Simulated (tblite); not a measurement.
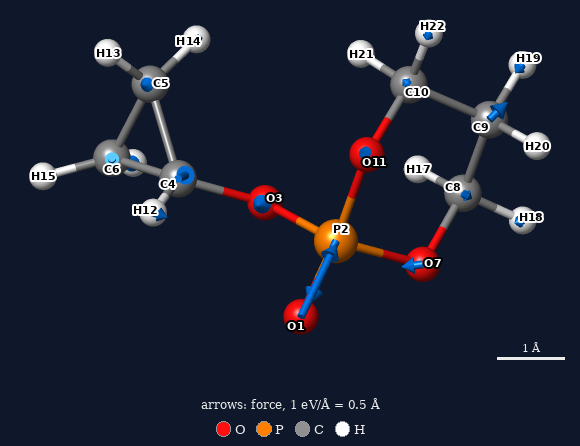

Starting geometry of C₆H₁₁O₄P with the computed forces as blue arrows. The picture is a ball-and-stick view, seen face on.

Computed with GFN2-xTB geometry optimisation, gas phase in tblite 0.8.0. 

### Is this structure relaxed? If not, where do the atoms go?

It isn't relaxed: the largest force vector, on an O atom, is 2.78 eV/Å. The final displacements have little in common with the starting forces (cosine between the two patterns 0.08). The largest move after the best rigid fit is that of an H atom, 0.65 Å. Largest moves by element: H 0.65 Å, O 0.43 Å, C 0.38 Å, P 0.25 Å. Some distances before and after: O–P 1.496 → 1.449 Å, C–O 1.437 → 1.408 Å, O–P 1.635 → 1.617 Å, O–P 1.612 → 1.594 Å. Bond angles that change, for instance: O–C–H 118.2° → 112.4°, C–C–H 116.8° → 120.3°, O–C–C 114.0° → 116.8°. Groups turn about O–P by about 25°. Over 104 geometry steps the energy falls by 0.212 eV.
